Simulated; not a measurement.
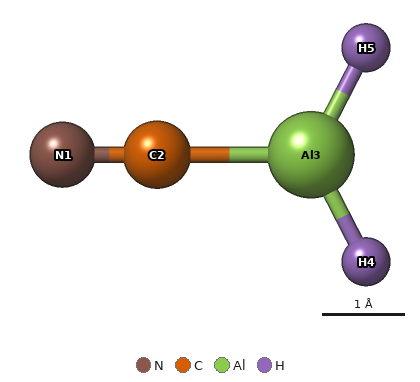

The structure as given in the input (ball-and-stick view, seen on its broad side; atoms are numbered from 1 in the order of the input). Sticks mark near contacts.

# Single-point calculation, with input and output: CH2AlN (charge +1)

CH2AlN, charge +1, multiplicity 2, computed with HF/STO-3G, UHF.

The geometry was optimised with HF/STO-3G.

Input file:
```yaml
crystal:
  periodic: [false, false, false]
  atoms:
    - {symbol: N, position_ang: [1.354070, -1.318601, 1.365492]}
    - {symbol: C, position_ang: [0.685210, -0.669791, 0.681959]}
    - {symbol: Al, position_ang: [-0.403901, 0.386765, -0.431349]}
    - {symbol: H, position_ang: [-1.548707, -0.274749, -1.074980]}
    - {symbol: H, position_ang: [-0.036773, 1.802676, -0.582522]}
basis:
  gaussian: {orbitals: STO-3G}
total_charge: 1
magnetization: {spin_polarized: true, initial_magnetization: 1}
hamiltonian: {xc: hf}
```

Run on 1 thread of Arm Neoverse V2, 112 GiB of memory available, shared host.

Launched with:
```bash
dft run in.yaml --threads 1 --pin off --max-ram 3480MiB --events-out events.jsonl --progress --plain --runs-dir runs
```

The program's output:
```
Functional definition: HF
  name "HF"
  exchange = exact_x
  correlation = 0
252 factors; integrals over basis functions are off by at most 4.8e-5 eV
mean field evaluation 1: about -9000.2399 eV, gradient 2.8e1 eV
mean field evaluation 2: about -9000.2471 eV, gradient 2.8e1 eV
mean field evaluation 4: about -9005.0485 eV, gradient 9.7e0 eV
mean field evaluation 8: about -9005.9992 eV, gradient 5.5e-1 eV
mean field evaluation 16: about -9006.5135 eV, gradient 3.0e-3 eV
mean field evaluation 32: about -9005.9654 eV, gradient 8.0e0 eV
mean field evaluation 64: about -9005.8255 eV, gradient 3.2e0 eV
mean field evaluation 96: about -9006.0264 eV, gradient 5.1e-1 eV
mean field -9006.99633461 eV, -331.0010101353 hartree, gradient 2.3e-5 eV, S^2 1.083473; 3 other end points of the search recorded, 0 dependent functions left out
reference -9006.99633461 eV, -331.0010101353 hartree; 14, 13 occupied and 7, 8 virtual orbitals, 252 factors
Total energy: -9006.99633461 eV, -331.0010101353 hartree
```

Key numbers:

```tsv
quantity	value
outcome	converged
total energy	−331.001010 hartree
basis functions	21
⟨S²⟩	1.083
SCF solution under orbital rotations	stable
peak memory	0.081 GiB
```

Notes:

⟨S²⟩ is 1.08 against 0.75 for a pure state: the solution is spin-contaminated.

Cost: the run behind this (5 atoms in its input) needed 0.38 s of wall time on one thread of Arm Neoverse V2. The machine was shared, so the time is rough. The program was a development build.
